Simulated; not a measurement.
# C3H9BOSi: molecular dynamics, part 2 of 2

Purpose: to follow the molecule's vibrations and see whether its bonds hold. The start is relaxed first. Runs: 77 steps of 0.5 fs under a Nosé-Hoover thermostat at 400 K; 170 steps of 0.5 fs at constant energy, with velocities drawn for 2000 K. SMILES of the start: C=COBC[SiH3].

UKS B3LYP-D4/STO-3G.

## 7. Snapshots as a file

Extended XYZ, with forces in eV/Å:

```xyz
15
time_fs=5.5 T=218 dE=0.3142
C    -2.246   -2.310    0.769   -0.869   -1.021   -0.843
C    -1.269   -1.492    1.117    1.542    0.386   -0.886
O    -0.403   -1.005    0.059    0.002   -0.236    1.034
B     0.597   -0.163    0.457    0.980    1.445   -1.463
C     1.547    0.483   -0.690   -0.983    0.360    0.758
Si    0.940    2.256   -1.093    0.493   -0.344    0.434
H    -2.976   -2.668    1.484   -0.202   -0.354    0.473
H    -2.331   -2.698   -0.265   -0.175    0.557    0.329
H    -0.940   -1.262    2.137   -0.364    0.481    0.346
H     0.728    0.298    1.543   -0.219   -0.645   -0.037
H     2.580    0.543   -0.306   -0.082   -0.031   -0.327
H     1.519    0.016   -1.688    0.211   -0.554    0.398
H    -0.433    2.176   -1.500   -0.180    0.065   -0.296
H     0.987    3.172    0.023    0.086   -0.091    0.108
H     1.791    2.796   -2.135   -0.241   -0.019   -0.028
15
time_fs=11.0 T=204 dE=0.3653
C    -2.261   -2.300    0.763   -0.208    0.246    1.691
C    -1.260   -1.471    1.129    0.141   -0.624    0.731
O    -0.402   -1.042    0.061    0.969    0.458    0.780
B     0.608   -0.168    0.424    0.076    0.708   -1.293
C     1.568    0.484   -0.687   -0.767    0.295    0.179
Si    0.933    2.263   -1.084   -0.835   -0.730    0.062
H    -3.047   -2.649    1.478    0.817    0.105   -0.565
H    -2.276   -2.654   -0.257   -0.457   -0.028   -0.734
H    -0.950   -1.218    2.211   -0.744    0.067   -1.638
H     0.651    0.288    1.506    0.106   -0.330    0.240
H     2.604    0.537   -0.334    0.095    0.170    0.216
H     1.609    0.004   -1.680   -0.252   -0.351    0.316
H    -0.483    2.130   -1.508    0.945    0.190    0.135
H     0.961    3.220    0.004    0.116   -0.261    0.073
H     1.735    2.795   -2.153   -0.003    0.085   -0.194
15
time_fs=16.5 T=259 dE=0.3458
C    -2.274   -2.284    0.772    1.492    0.800   -1.350
C    -1.253   -1.467    1.135   -1.346   -1.478   -2.531
O    -0.385   -1.073    0.076    1.093    0.702   -0.457
B     0.622   -0.154    0.362   -1.188   -0.436    1.631
C     1.575    0.493   -0.679    0.290    0.235   -0.315
Si    0.922    2.263   -1.074    1.491   -0.617   -0.523
H    -3.022   -2.656    1.438   -0.710   -0.344    0.829
H    -2.334   -2.562   -0.308   -0.115    0.064    0.883
H    -1.079   -1.094    2.112    0.467    0.734    1.815
H     0.602    0.178    1.504    0.512    0.228   -0.277
H     2.620    0.572   -0.321   -0.408    0.082    0.273
H     1.643   -0.108   -1.596   -0.253    0.254   -0.275
H    -0.394    2.123   -1.514   -1.401   -0.033   -0.296
H     0.967    3.203    0.014    0.099   -0.111    0.240
H     1.663    2.809   -2.204   -0.021   -0.080    0.351
15
time_fs=22.0 T=163 dE=0.5871
C    -2.272   -2.256    0.775   -2.063   -1.300    0.490
C    -1.263   -1.481    1.115    1.391    2.893    1.957
O    -0.347   -1.095    0.086   -0.124    0.135   -1.014
B     0.609   -0.148    0.331   -0.251   -0.341    2.082
C     1.582    0.507   -0.678   -0.854   -0.197   -0.522
Si    0.919    2.255   -1.068   -1.740   -0.780   -0.763
H    -3.026   -2.675    1.483    0.585    0.667   -0.330
H    -2.442   -2.484   -0.269    0.204   -0.587   -0.588
H    -1.175   -0.885    2.132    0.212   -1.728   -1.820
H     0.683    0.123    1.465    0.174    0.566    0.352
H     2.570    0.632   -0.227    0.232   -0.210   -0.041
H     1.621   -0.155   -1.559    0.419    0.646   -0.275
H    -0.511    2.125   -1.547    1.362    0.200    0.753
H     1.001    3.141    0.079    0.005   -0.194   -0.146
H     1.597    2.819   -2.194    0.449    0.231   -0.137
15
time_fs=27.5 T=278 dE=0.4617
C    -2.300   -2.246    0.774    0.584    0.465    0.031
C    -1.256   -1.454    1.104   -0.838   -1.685   -3.708
O    -0.307   -1.117    0.079   -0.976   -0.070   -0.272
B     0.590   -0.148    0.354    1.798    0.762    1.010
C     1.574    0.520   -0.687   -0.624   -0.388    0.264
Si    0.904    2.240   -1.070    2.052    0.232    0.045
H    -2.990   -2.579    1.548   -0.370    0.108    0.055
H    -2.491   -2.537   -0.271    0.270   -0.335    0.295
H    -1.180   -0.938    2.000    0.662    1.155    3.054
H     0.808    0.202    1.473   -0.700   -0.080   -0.192
H     2.533    0.643   -0.151   -0.039   -0.075   -0.507
H     1.698   -0.052   -1.613    0.223   -0.024   -0.054
H    -0.426    2.171   -1.428   -1.856   -0.077   -0.442
H     1.042    3.031    0.125   -0.046    0.210   -0.005
H     1.623    2.870   -2.179   -0.140   -0.197    0.426
15
time_fs=33.0 T=283 dE=0.5078
C    -2.323   -2.227    0.777    1.034    0.454   -0.045
C    -1.257   -1.435    1.057   -0.337   -0.088    2.097
O    -0.279   -1.139    0.066    0.169    0.976    0.382
B     0.611   -0.134    0.401    0.582   -0.552   -1.557
C     1.551    0.523   -0.694    0.609   -0.567   -0.019
Si    0.899    2.225   -1.072   -1.807    0.598    0.941
H    -3.017   -2.438    1.592   -0.289   -0.163   -0.088
H    -2.474   -2.695   -0.219    0.001    0.326    0.567
H    -1.063   -0.985    2.140   -0.497   -0.933   -2.440
H     0.769    0.289    1.478   -0.500   -0.073    0.408
H     2.515    0.644   -0.181    0.146    0.399   -0.004
H     1.823    0.063   -1.661   -0.733   -0.676    0.386
H    -0.588    2.213   -1.353    1.584   -0.022    0.021
H     1.071    2.962    0.161   -0.092    0.225   -0.160
H     1.641    2.895   -2.090    0.130    0.097   -0.491
15
time_fs=38.5 T=300 dE=0.5201
C    -2.327   -2.198    0.787   -1.178   -0.363    1.260
C    -1.270   -1.428    1.023    0.978   -0.799   -1.410
O    -0.248   -1.146    0.059    0.426    0.761    0.205
B     0.649   -0.131    0.420   -1.224   -0.649   -0.377
C     1.541    0.514   -0.698    1.108   -0.052    0.502
Si    0.882    2.216   -1.065    1.230    1.127    0.658
H    -3.098   -2.314    1.593    0.819   -0.104   -0.614
H    -2.464   -2.798   -0.095   -0.286    0.049   -1.017
H    -1.003   -1.137    2.004   -0.004    1.293    1.993
H     0.589    0.338    1.528    0.230   -0.335   -0.705
H     2.519    0.736   -0.236    0.013   -0.059   -0.072
H     1.777   -0.004   -1.635   -0.507   -0.555    0.136
H    -0.496    2.247   -1.306   -1.171   -0.054   -0.579
H     1.077    2.956    0.160   -0.049    0.134   -0.057
H     1.664    2.916   -2.084   -0.386   -0.392    0.079
```

Reading of run 1. Against a set 400 K the second half averages 285 K with a spread of 54 K; 31 meV/atom has gone into potential energy, and a thermostat that acts over some 20 fs has not made it up in 38 fs. The conserved energy strays from its start by at most 0.32 meV/atom, 1.1 % of the mean kinetic energy, which is good for a step of 0.5 fs. The bonds all hold.

## 8. Run 2

170 steps of 0.5 fs at constant energy, with velocities drawn for 2000 K, starting from the last frame of an earlier run, with new velocities. H is given a mass of 2.014 u.

input.yaml reads:

```yaml
crystal:
  periodic: [false, false, false]
  atoms:
    - { symbol: C, position_ang: [-2.326948, -2.198361, 0.787459] }
    - { symbol: C, position_ang: [-1.269641, -1.428088, 1.023387] }
    - { symbol: O, position_ang: [-0.248385, -1.145764, 0.058462] }
    - { symbol: B, position_ang: [0.648554, -0.130473, 0.419903] }
    - { symbol: C, position_ang: [1.540688, 0.51415, -0.698096] }
    - { symbol: Si, position_ang: [0.882496, 2.215796, -1.065395] }
    - { symbol: H, position_ang: [-3.098053, -2.314342, 1.592503] }
    - { symbol: H, position_ang: [-2.463783, -2.798353, -0.095152] }
    - { symbol: H, position_ang: [-1.0032, -1.137179, 2.004177] }
    - { symbol: H, position_ang: [0.588606, 0.338214, 1.527808] }
    - { symbol: H, position_ang: [2.519172, 0.735809, -0.236493] }
    - { symbol: H, position_ang: [1.776646, -0.004197, -1.634675] }
    - { symbol: H, position_ang: [-0.496166, 2.246481, -1.30595] }
    - { symbol: H, position_ang: [1.076929, 2.955689, 0.16029] }
    - { symbol: H, position_ang: [1.663756, 2.915995, -2.084309] }
magnetization:
  spin_polarized: true
basis:
  gaussian: { orbitals: STO-3G }
hamiltonian:
  xc: b3lyp
  dispersion: d4
md:
  timestep: 0.5
  n_steps: 170
  ensemble: nve
  temperature: 2000.0
  initial_velocities: maxwell_boltzmann
  seed: 945296
  masses: [{ species: H, mass: 2.014 }]
```

Started as:

```console
> dft run input.yaml --threads 1 --pin off --max-ram 2048MiB --backend cpu --events-out ev --progress --plain --runs-dir out
```

The log of the run, cut to the lines that bear on the results:

```text
Warning: RAYON_NUM_THREADS=1 ignored (pool sized by the plan → 1); use --threads N
[...]
Functional definition: B3LYP
[...]
629 factors; integrals over basis functions are off by at most 1.6e-5 eV
[...]
mean field -13692.77448672 eV, -503.2001810909 hartree, gradient 5.3e-6 eV, S^2 0.000000; 0 other end points of the search recorded, 0 dependent functions left out
[...]
reference -13692.77472512 eV, -503.2001898522 hartree; 27, 27 occupied and 16, 16 virtual orbitals, 629 factors
md step     0: t =     0.00 fs  T =  2000.0 K  F+E_penalty+E_count = -13693.24585374 eV  E_kin = 3.360760 eV  conserved = -13689.88509377 eV  (28 SCF iters)
[...]
md step    21: t =    10.50 fs  T =  1065.2 K  F+E_penalty+E_count = -13691.66941536 eV  E_kin = 1.789872 eV  conserved = -13689.87954289 eV  (32 SCF iters, 3 dispersion substeps)
[...]
md step    42: t =    21.00 fs  T =  1356.9 K  F+E_penalty+E_count = -13692.15967757 eV  E_kin = 2.280068 eV  conserved = -13689.87960976 eV  (31 SCF iters, 3 dispersion substeps)
[...]
md step    63: t =    31.50 fs  T =   916.3 K  F+E_penalty+E_count = -13691.41960688 eV  E_kin = 1.539667 eV  conserved = -13689.87994013 eV  (30 SCF iters, 3 dispersion substeps)
[...]
md step    82: t =    41.00 fs  T =  1537.6 K  F+E_penalty+E_count = -13692.46477665 eV  E_kin = 2.583670 eV  conserved = -13689.88110626 eV  (31 SCF iters, 3 dispersion substeps)
md step    83: t =    41.50 fs  T =  1594.5 K  F+E_penalty+E_count = -13692.56197786 eV  E_kin = 2.679450 eV  conserved = -13689.88252803 eV  (28 SCF iters, 3 dispersion substeps)
```

## 9. More of the same log: dynamics from the last frame of an earlier run

Output, continued, cut to the lines that bear on the results:

```text
md step    84: t =    42.00 fs  T =  1624.4 K  F+E_penalty+E_count = -13692.61284276 eV  E_kin = 2.729546 eV  conserved = -13689.88329691 eV  (32 SCF iters, 3 dispersion substeps)
[...]
md step   105: t =    52.50 fs  T =   987.1 K  F+E_penalty+E_count = -13691.53707678 eV  E_kin = 1.658754 eV  conserved = -13689.87832271 eV  (32 SCF iters, 3 dispersion substeps)
[...]
md step   126: t =    63.00 fs  T =  1359.4 K  F+E_penalty+E_count = -13692.16441066 eV  E_kin = 2.284283 eV  conserved = -13689.88012717 eV  (32 SCF iters, 3 dispersion substeps)
[...]
md step   147: t =    73.50 fs  T =   643.5 K  F+E_penalty+E_count = -13690.95584401 eV  E_kin = 1.081272 eV  conserved = -13689.87457191 eV  (30 SCF iters, 3 dispersion substeps)
[...]
Atom 5 at     0.855871     2.254139    -1.202139 Å, force     0.252428     1.126138    -2.715218 eV/Å
Atom 6 at    -3.250600    -2.527846     0.960653 Å, force     0.401852     0.038005     0.323040 eV/Å
Atom 7 at    -2.503249    -1.903365    -0.669361 Å, force     0.574697    -0.401397     2.222885 eV/Å
Atom 8 at    -0.948499    -1.829646     2.281268 Å, force    -0.166192     0.758817    -2.416809 eV/Å
Atom 9 at     0.752846    -0.001681     1.957592 Å, force     0.089786    -0.128830    -0.449129 eV/Å
Atom 10 at     2.612630     0.698791    -0.326945 Å, force    -1.372921     0.132165     0.174528 eV/Å
Atom 11 at     1.348388    -0.133209    -1.290195 Å, force     0.395497     1.005932     0.681221 eV/Å
Atom 12 at    -0.170027     2.867825    -0.430068 Å, force    -0.647294     0.036173     0.225300 eV/Å
Atom 13 at     1.922381     3.239992    -1.249363 Å, force     0.056731    -0.251141     0.373870 eV/Å
Atom 14 at     0.474119     2.272124    -2.745493 Å, force     0.292531    -0.646509     2.783345 eV/Å
Dipole moment:    -0.060575    -0.167806     0.160140 e Å
```

Run time: 14 min. Hardware: 1 thread of Intel Xeon Platinum 8488C (Sapphire Rapids), shared host; peak memory 0.2 GiB.

## 10. What the atoms did

One step in 13; energies are changes from step 0:

```tsv
time (fs)	T (K)	potential energy change (meV/atom)	total energy change (meV/atom)
0.0	2000	0.0	0.00
6.5	898	123.9	0.48
13.0	1123	98.6	0.36
19.5	1426	64.6	0.30
26.0	985	114.1	0.44
32.5	868	127.2	0.39
39.0	1317	77.0	0.48
45.5	1089	102.6	0.52
52.0	1062	105.5	0.33
58.5	1411	66.2	0.27
65.0	1102	101.0	0.42
71.5	1080	103.3	0.21
78.0	1495	56.6	0.03
84.5	1264	82.8	0.34
85.0	1234	86.2	0.38
```

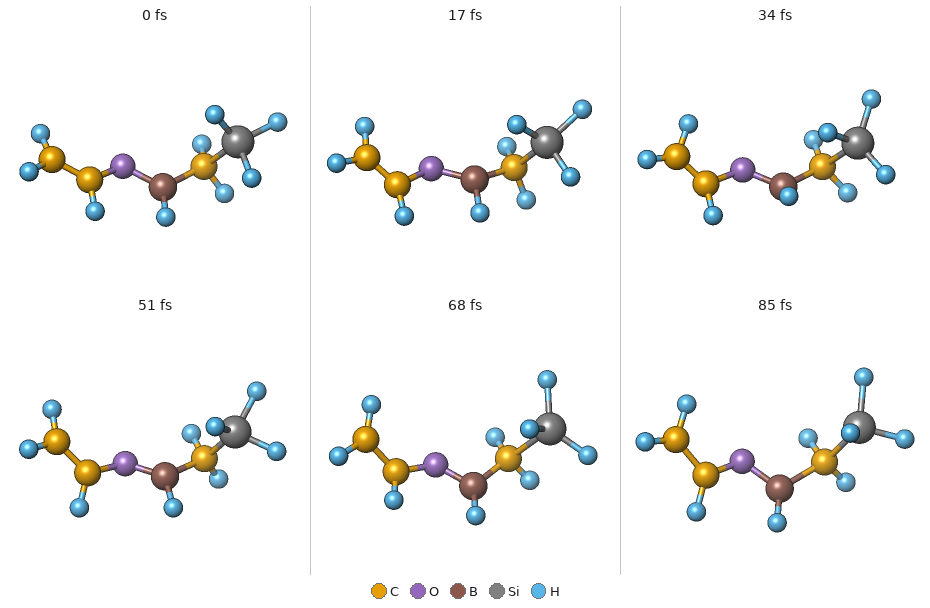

The system at six times, viewed from a free direction. Sticks join atoms within a bonding distance in each frame.

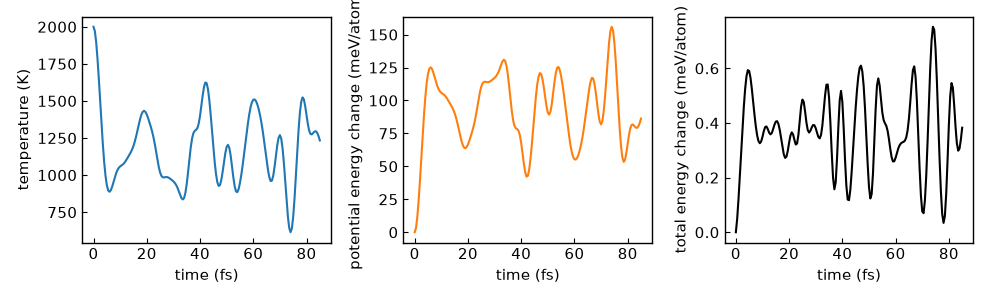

Time series of the run, each on its own scale.

## 11. Frames from the trajectory

Extended XYZ, with forces in eV/Å:

```xyz
15
time_fs=12.0 T=1093 dE=1.5299
C    -2.294   -2.139    0.708   -1.243   -0.612    1.137
C    -1.263   -1.435    1.124    2.683    0.076   -1.630
O    -0.227   -1.171    0.144   -1.157    0.239   -1.397
B     0.491   -0.017    0.257    1.211   -2.536    0.417
C     1.623    0.487   -0.678   -4.150    1.937    0.406
Si    0.877    2.180   -1.055    0.408    1.887   -2.397
H    -3.092   -2.381    1.422   -0.029   -0.292   -0.289
H    -2.279   -2.552   -0.286   -0.518    0.017   -0.857
H    -0.917   -1.217    2.114   -0.407    0.800    1.574
H     0.699    0.275    1.308   -0.614    1.685    2.434
H     2.411    0.529    0.005    2.587    0.229    0.395
H     1.660   -0.035   -1.558    1.262   -2.100   -2.703
H    -0.603    2.096   -1.016    0.876    0.116   -0.268
H     1.315    3.021   -0.054    0.122    0.959    1.964
H     1.392    3.144   -2.210   -1.031   -2.405    1.214
15
time_fs=24.5 T=1056 dE=1.5937
C    -2.300   -2.119    0.640    2.758    1.507    2.161
C    -1.120   -1.487    1.228   -6.623   -2.416   -2.768
O    -0.258   -1.173    0.127    1.097    0.923    1.469
B     0.509   -0.066    0.360    1.643    1.268   -1.613
C     1.602    0.447   -0.750   -3.038    2.110    3.557
Si    0.898    2.227   -1.036   -1.049   -1.876    1.476
H    -3.141   -2.626    1.180    0.742    0.790   -0.041
H    -2.392   -2.107   -0.474    0.457   -0.496    0.720
H    -1.168   -1.012    2.264    1.042   -0.758   -1.078
H     0.310    0.676    1.267    0.129   -0.619    0.106
H     2.542    0.495   -0.294    2.047    0.948    1.896
H     1.864   -0.210   -1.480   -0.467   -2.222   -3.801
H    -0.559    2.005   -0.878    0.760    0.481    0.213
H     1.368    3.120    0.083   -0.255   -0.531   -1.461
H     0.927    2.579   -2.400    0.757    0.892   -0.837
15
time_fs=36.5 T=1185 dE=1.3726
C    -2.274   -2.094    0.643   -4.095   -1.936   -4.132
C    -1.246   -1.565    1.111    7.478    5.042    4.004
O    -0.222   -1.120    0.199    0.803   -1.020   -0.563
B     0.605   -0.047    0.430   -2.717    0.736   -0.351
C     1.601    0.408   -0.712   -1.229    2.540    1.394
Si    0.886    2.198   -1.037    0.427   -0.616    1.950
H    -3.074   -2.537    1.148   -1.757   -0.747    1.117
H    -2.263   -1.980   -0.437   -0.753   -0.914   -0.661
H    -0.975   -1.242    2.152   -0.506   -0.947   -0.272
H     0.027    0.742    1.155    1.783   -0.482    0.448
H     2.586    0.730   -0.373    0.708   -1.058   -0.144
H     1.541   -0.141   -1.646    0.622   -0.538   -0.139
H    -0.467    2.180   -0.650   -1.078    0.131    0.029
H     1.462    3.271   -0.147   -0.050   -1.024   -1.248
H     0.887    2.344   -2.423    0.362    0.834   -1.432
15
time_fs=48.5 T=1023 dE=1.6487
C    -2.357   -2.109    0.541    4.041    1.782   -1.048
C    -1.200   -1.484    1.103   -1.944   -3.746   -0.241
O    -0.109   -1.118    0.238   -1.632   -0.661   -0.412
B     0.524    0.044    0.433    2.288    0.852    3.431
C     1.552    0.532   -0.611    1.480   -3.310   -2.819
Si    0.846    2.139   -1.034    0.536    2.825   -4.367
H    -3.149   -2.421    1.172   -1.034   -0.653    1.215
H    -2.521   -2.335   -0.578    0.448    1.092    1.823
H    -0.858   -1.762    2.195   -1.087    1.374   -1.754
H     0.528    0.658    1.510   -0.745   -0.819   -1.320
H     2.702    0.425   -0.484   -2.300    0.819    0.591
H     1.383   -0.095   -1.561    0.271    0.639    1.324
H    -0.483    2.420   -0.535   -0.030   -0.303   -0.170
H     1.685    3.185   -0.690    0.883    1.286    1.519
H     1.048    2.476   -2.568   -1.177   -1.177    2.228
15
time_fs=60.5 T=1510 dE=0.8275
C    -2.355   -2.069    0.501    1.806    0.275   -1.471
C    -1.176   -1.622    1.007   -0.762   -0.328    2.130
O    -0.081   -1.117    0.251   -0.415    1.199    0.801
B     0.606    0.062    0.632    0.049   -2.571   -0.897
C     1.464    0.506   -0.623    1.892   -2.100    0.671
Si    0.860    2.209   -1.104   -0.396    0.421   -0.900
H    -3.010   -2.357    1.272   -1.665   -0.842    1.103
H    -2.680   -2.257   -0.555    0.584    0.604    0.874
H    -1.123   -1.694    2.190    0.481    0.631   -2.439
H     0.710    0.478    1.748   -0.539   -0.020   -0.587
H     2.586    0.450   -0.188   -2.571    0.511   -1.824
H     1.298   -0.293   -1.494    0.707    2.033    2.158
H    -0.486    2.507   -0.532    1.148   -0.121   -0.144
H     1.893    3.164   -0.720   -0.541    0.073   -0.076
H     0.652    2.208   -2.561    0.223    0.236    0.601
15
time_fs=73.0 T=720 dE=2.1593
C    -2.331   -2.076    0.510   -3.561   -0.954   -3.806
C    -1.188   -1.749    0.965    5.819    5.280    4.981
O    -0.117   -1.065    0.292   -2.215   -3.439   -2.149
B     0.723   -0.156    0.756   -0.947    1.278   -1.734
C     1.362    0.473   -0.499    4.967    1.301   -3.132
Si    0.879    2.276   -1.212    1.003   -1.187    6.236
H    -3.072   -2.447    1.170   -1.238   -0.413    0.973
H    -2.619   -1.923   -0.541    0.167   -0.651    0.023
H    -1.072   -1.364    2.039   -0.309   -2.095   -0.386
H     0.598    0.294    1.768    0.400    0.604    2.324
H     2.498    0.779   -0.361   -2.027   -1.339    0.140
H     1.395   -0.338   -1.368   -0.301    2.081    1.849
H    -0.276    2.634   -0.449   -0.484    0.353    0.065
H     1.901    3.266   -0.692   -0.738   -0.949   -1.420
H     0.420    2.125   -2.448   -0.537    0.131   -3.963
15
time_fs=85.0 T=1234 dE=1.2935
C    -2.361   -2.107    0.467    3.245    2.182    0.478
C    -1.159   -1.626    1.136   -5.483   -3.730   -0.815
O    -0.211   -1.156    0.214    2.604    2.613    1.733
B     0.701   -0.193    0.783   -0.468    0.574   -2.842
C     1.485    0.644   -0.464    0.225   -3.308    0.242
Si    0.856    2.254   -1.202    0.252    1.126   -2.715
H    -3.251   -2.528    0.961    0.402    0.038    0.323
H    -2.503   -1.903   -0.669    0.575   -0.401    2.223
H    -0.949   -1.830    2.281   -0.166    0.759   -2.417
H     0.753   -0.002    1.958    0.090   -0.129   -0.449
H     2.613    0.699   -0.327   -1.373    0.132    0.174
H     1.348   -0.133   -1.290    0.396    1.006    0.681
H    -0.170    2.868   -0.430   -0.647    0.036    0.225
H     1.922    3.240   -1.249    0.057   -0.251    0.374
H     0.474    2.272   -2.745    0.292   -0.646    2.783
```

On run 2: The temperature starts at 2000 K and averages 1174 K in the second half, where it ranges from 615 to 1619 K. The total energy strays from its start by at most 0.75 meV/atom, 0.6 % of the mean kinetic energy, which is good for a step of 0.5 fs. No bond forms or breaks.

## 12. Outcome

This closing draws on all 2 parts.

| quantity | value |
| --- | --- |
| relaxation of the start | 15 moves, 1.144 eV lower |
| run 1: length | 77 steps of 0.5 fs |
| run 1: temperature, first and last step | 400 and 300 K |
| run 1: temperature, second half | mean 285 K, from 163 to 380 K |
| run 1: potential energy, second half | +31 meV/atom from this run's first step |
| run 1: largest change of the conserved energy | 0.32 meV/atom |
| run 1: bonds formed or broken | 0 |
| run 2: length | 170 steps of 0.5 fs |
| run 2: temperature, first and last step | 2000 and 1234 K |
| run 2: temperature, second half | mean 1174 K, from 615 to 1619 K |
| run 2: potential energy, second half | +93 meV/atom from this run's first step |
| run 2: largest change of the total energy | 0.75 meV/atom |
| run 2: bonds formed or broken | 0 |

In words: Mean temperatures of the second halves: 285 K, 1174 K. No bond formed or broke in any run. Averages from a run of 85 fs with 15 atoms are rough. The nuclei move classically, without zero-point motion, which matters most for hydrogen. In so small a basis the energies are only a sketch.
